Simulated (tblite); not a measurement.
Run report: SiCl₃, frequency calculation

SiCl₃, multiplicity 2, SMILES Cl[Si](Cl)Cl, computed with GFN2-xTB harmonic vibrations, gas phase (tblite 0.8.0).

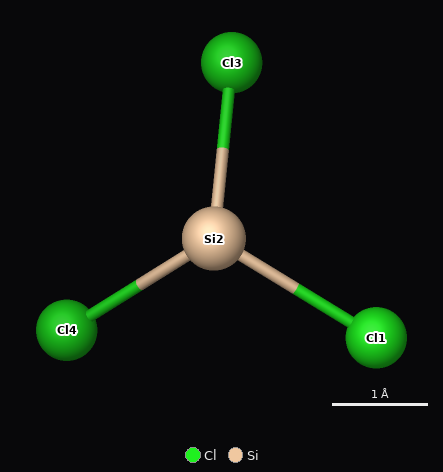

*The structure as given in the input (ball-and-stick view, seen at a tilt; atoms are numbered from 1 in the order of the input).*

Bond lengths as drawn: Cl–Si 2.02 to 2.03 Å.

Input file
```
{"job": {"kind": "ir", "xc": "GFN2-xTB", "basis": "xTB"}, "charge": 0, "multiplicity": 2}
Cl    -0.941639     1.644196    -0.639064
Si     0.010693     0.010158     0.084929
Cl    -0.963567    -1.663291    -0.507520
Cl     1.914285    -0.030491    -0.605433
```

The first line tells a small driver script what to run in tblite; the rest is the geometry in Å.

Launch command:
```bash
OMP_NUM_THREADS=1 python <driver script> task.json out
```

Output
```
mode    cm-1     km/mol
  1     130.1      4.97
  2     130.1      4.98
  3     202.3      7.36
  4     417.2      4.62
  5     499.2     65.49
  6     499.5     65.53
ZPE 11.235  H(298)-E 28.126  G(298)-E -69.031 kJ/mol  S 325.87 J/(mol K)
```

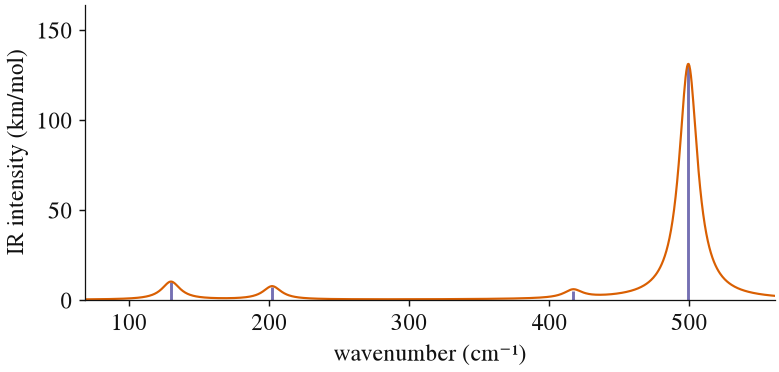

*Harmonic infrared spectrum, unscaled: sticks (degenerate modes added up, dark ones marked on the axis) with a Lorentzian envelope of 16 cm⁻¹ full width, scaled to the tallest stick.*

6 modes from 130 to 500 cm⁻¹, none imaginary. The strongest line is at 499 cm⁻¹ (131 km/mol). All modes, in cm⁻¹ (km/mol): 130 (5.0), 130 (5.0), 202 (7.4), 417 (4.6), 499 (65), 500 (66).

Key numbers

| quantity | value |
| --- | --- |
| outcome | converged |
| total energy | −420.3721 eV |
| zero-point energy | 2.6850 kcal/mol |
| hardware | 1 CPU thread, shared host |
| peak memory | 0.34 GiB |

Run time: the GFN2-xTB harmonic vibrations run behind this (4 atoms in its input) took 0.11 s of wall time on one thread of Arm Neoverse V2. The machine was shared, so the time is rough.
